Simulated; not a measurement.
# Calculations on C3H7BO

## 1. Relaxation

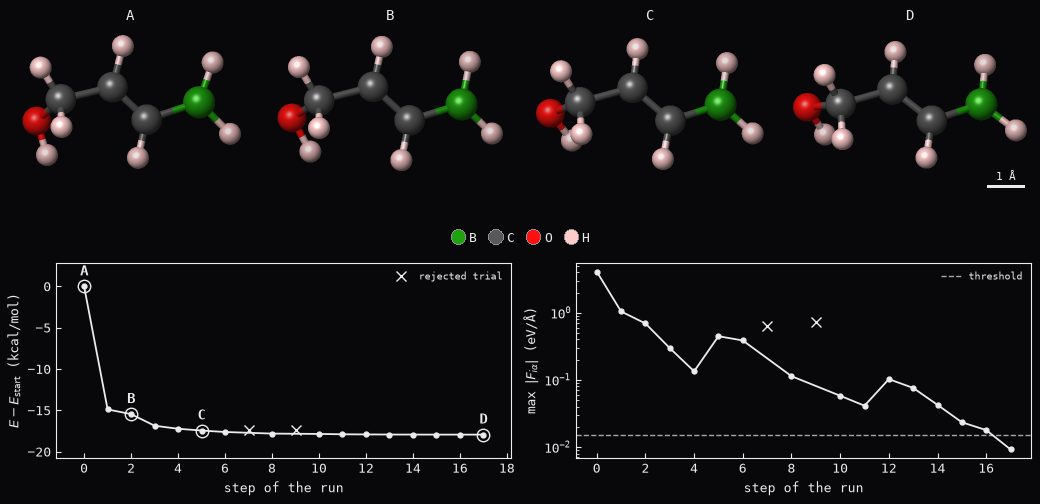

Frames of a relaxation of C3H7BO, marked on the history of the run. Style: ball-and-stick. Shown at a tilt.

The run was meant to prepare an end point of a later path (torsion) calculation, from a guessed geometry; whether the relaxed structure still is that end point isn't judged here.

Computed with an electronic-structure code, RKS PBE-D4/STO-3G. Settings: no spin polarisation; force threshold 0.015 eV/Å; at most 40 steps.

**What happens along the run?**

The largest move after the best rigid fit is that of an H atom, 0.73 Å. By element the largest moves are H 0.73 Å, O 0.45 Å, C 0.26 Å, B 0.08 Å. Near-neighbour distances that change, for instance: H–O 0.968 → 1.040 Å, C–H 1.055 → 1.116 Å, C–C 1.315 → 1.372 Å, B–H 1.230 → 1.180 Å. Bond angles that change, for instance: C–B–H 126.4° → 119.5°, C–O–H 107.0° → 100.4°, H–C–H 114.2° → 108.7°. Among other motions, groups turn about C–C by about 40°, C–O by about 20°. The energy falls by 17.9 kcal/mol in 15 accepted moves (17 points after the start). The largest force component goes from 4.1 to 0.0092 eV/Å. The line search rejected the trial steps at points 7, 9 of the run, counted from 0. The run took 39 s on 1 thread of Intel(R) Xeon(R) Platinum 8275CL CPU @ 3.00GHz (Skylake/Cascade Lake) (shared host), peak memory 0.14 GiB. From step 0 to 2: H atoms move most (0.20 Å), energy −15.4 kcal/mol. From step 2 to 5: an H atom moves most (0.40 Å), energy −1.98 kcal/mol. From step 5 to 17: an H atom moves most (0.26 Å), energy −0.50 kcal/mol.

```tsv
step	E − E(0), kcal/mol	largest force component, eV/Å	note
0	0.00	4.0953	
1	-14.87	1.0451	
2	-15.45	0.6928	
3	-16.85	0.2973	
4	-17.21	0.1342	
5	-17.43	0.4468	
6	-17.61	0.3862	
7	-17.37	0.6330	rejected
8	-17.80	0.1136	
9	-17.34	0.7272	rejected
10	-17.84	0.0580	
11	-17.88	0.0412	
12	-17.90	0.1025	
13	-17.92	0.0758	
14	-17.92	0.0424	
15	-17.92	0.0233	
16	-17.92	0.0179	
17	-17.93	0.0092
```

Limits of the set-up: STO-3G is a minimal basis, so the numbers are rough.

## 2. Relaxation

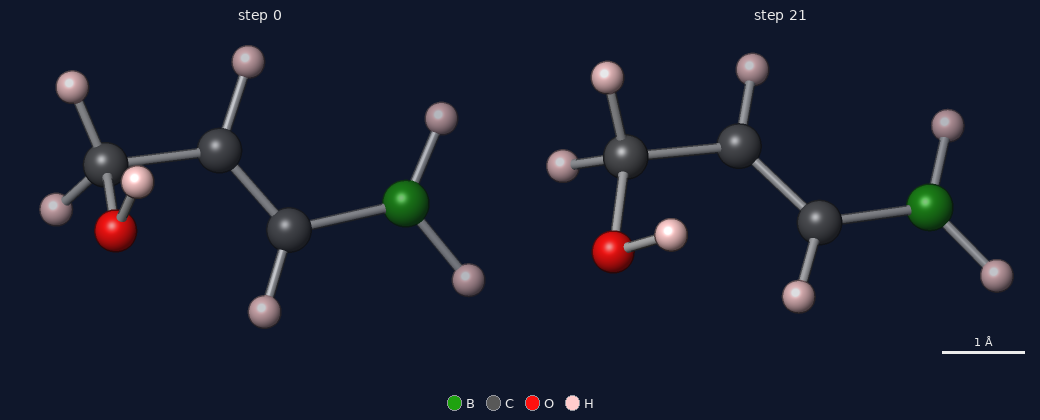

The structure of C3H7BO before (left) and after (right) a relaxation, at one scale.

The picture is a ball-and-stick view, seen at a tilt.

The run was meant to prepare an end point of a later path (torsion) calculation, from a guessed geometry; whether the relaxed structure still is that end point isn't judged here.

Theory: RKS PBE-D4/STO-3G. (no spin polarisation; force threshold 0.015 eV/Å; at most 40 steps)

> Summarise the run.

The energy falls by 0.769 eV in 18 accepted moves (21 points after the start). The largest force component goes from 4.2 to 0.0075 eV/Å. The line search rejected the trial steps at points 2, 14, 16 of the run, counted from 0. The largest move after the best rigid fit is that of an H atom, 0.72 Å. Largest moves by element: H 0.72 Å, O 0.46 Å, C 0.29 Å, B 0.07 Å. Among the contacts that change: H–O 0.968 → 1.039 Å, C–H 1.055 → 1.120 Å, C–C 1.315 → 1.368 Å, B–H 1.230 → 1.180 Å. Bond angles that change, for instance: C–C–O 106.2° → 114.9°, H–C–H 114.2° → 106.3°, C–B–H 126.4° → 119.4°. Among other motions, groups turn about C–C by about 45°.

Limits of the set-up: STO-3G is a minimal basis, so the numbers are rough.

## 3. Path

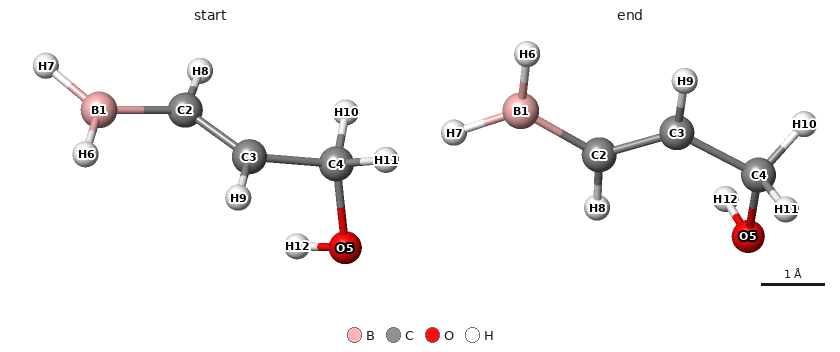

The two relaxed end points of a path for C$_{3}$H$_{7}$BO. The picture is a ball-and-stick view, seen from a free direction.

All numbers below come from RKS PBE-D4/STO-3G.

The input:
```yaml
crystal:
  periodic: [false, false, false]
  atoms:
    - { symbol: B, position_ang: [-0.639116, 1.869639, 1.242171] }
    - { symbol: C, position_ang: [-0.300552, 0.96344, 0.058174] }
    - { symbol: C, position_ang: [0.422768, -0.191571, 0.217247] }
    - { symbol: C, position_ang: [0.737558, -1.190624, -0.90941] }
    - { symbol: O, position_ang: [-0.084084, -2.412167, -0.714279] }
    - { symbol: H, position_ang: [-0.338316, 1.536175, 2.333661] }
    - { symbol: H, position_ang: [-1.189352, 2.901293, 1.082313] }
    - { symbol: H, position_ang: [-0.590894, 1.225072, -0.978651] }
    - { symbol: H, position_ang: [0.735707, -0.50867, 1.233167] }
    - { symbol: H, position_ang: [0.565418, -0.709231, -1.907299] }
    - { symbol: H, position_ang: [1.798329, -1.532321, -0.855637] }
    - { symbol: H, position_ang: [-1.040365, -2.006336, -0.767357] }
basis:
  gaussian: { orbitals: STO-3G }
hamiltonian:
  xc: pbe
  dispersion: d4
neb:
  order_check: false
  images: 7
  f_tol: 0.05
  max_iterations: 60
  initial_path: idpp
  final_atoms:
    - { symbol: B, position_ang: [-0.6380156, 1.86601297, 1.23295859] }
    - { symbol: C, position_ang: [-0.58934892, 0.59139875, 0.39095232] }
    - { symbol: C, position_ang: [0.5811669, -0.07873181, 0.16282855] }
    - { symbol: C, position_ang: [0.69272498, -1.37500313, -0.68120927] }
    - { symbol: O, position_ang: [-0.54542813, -1.78292561, -1.352732] }
    - { symbol: H, position_ang: [0.36563263, 2.31886078, 1.65915643] }
    - { symbol: H, position_ang: [-1.66165105, 2.40473284, 1.46764013] }
    - { symbol: H, position_ang: [-1.49717319, 0.13368913, -0.05132578] }
    - { symbol: H, position_ang: [1.53794208, 0.30373689, 0.57695656] }
    - { symbol: H, position_ang: [1.55966931, -1.24637008, -1.38901102] }
    - { symbol: H, position_ang: [0.96718834, -2.21799379, 0.00273897] }
    - { symbol: H, position_ang: [-0.69560633, -0.97270795, -1.98485347] }
```

Command:
```bash
dft run input.yaml --threads 1 --pin off --max-ram 2048MiB --backend cpu --events-out ev --progress --plain --runs-dir out
```

### What barrier does the band find between them, and by what path?

The energy climbs by 0.088 eV to image 4 and then falls by 0.076 eV, so the end point sits at +0.012 eV. The motion is a rotation about the C3–C4 bond by about 115°. No bond forms or breaks between the ends. Among the angles between lasting bonds that change up to the highest image: C3–C4–O5 109.0° → 113.8°. The band is converged. At the top, the vibrational analysis gives one imaginary mode (123i cm⁻¹), as a transition state must have.

Energies of the converged images:

```csv
image,path (Å),E (eV)
0,0.00,0.000
1,0.51,0.010
2,1.01,0.040
3,1.52,0.073
4,2.02,0.088
5,2.52,0.077
6,3.02,0.049
7,3.52,0.023
8,4.02,0.012
```

The geometry at the top of the path:

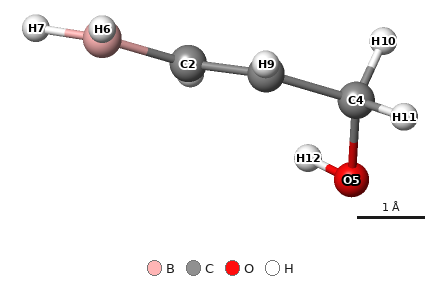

Limits of the set-up: STO-3G is a minimal basis, so the numbers are rough.

The run took 80 s on 1 thread of Intel(R) Xeon(R) Platinum 8275CL CPU @ 3.00GHz (Skylake/Cascade Lake), on a shared host, peak memory 0.12 GiB.
